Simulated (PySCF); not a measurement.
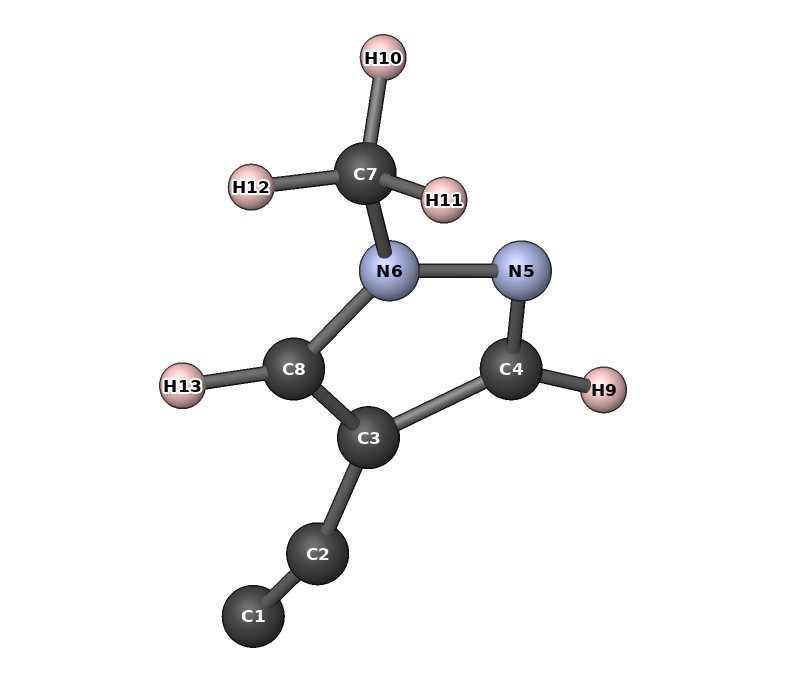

The questions are on Mulliken spin populations. Charge 0, doublet. Computed geometry: GFN2-xTB optimisation. No frequency run is at hand to confirm it as a minimum. Method: UKS B3LYP, pcH-1 on C H N, non-relativistic (PySCF 2.14.0).

Q: Which atom carries the largest spin population?

A: C1 (0.52 e).

Q: Which atom has the lowest spin population?

A: H13 (−0.01 e).

List the Mulliken spin populations.

```
atom  value (e)
  C1       0.52
  C2       0.23
  C3       0.03
  C4       0.06
  N5       0.00
  N6       0.04
  C7       0.00
  C8       0.12
  H9       0.00
 H10       0.00
 H11       0.00
 H12       0.00
 H13      −0.01
```

Mulliken values depend strongly on the basis set.

The PySCF run behind this (13 atoms in its input) took 91 s of wall time on one thread of Arm Neoverse N1, with a peak memory of 0.91 GiB. The host was shared with other jobs, which can slow a run.
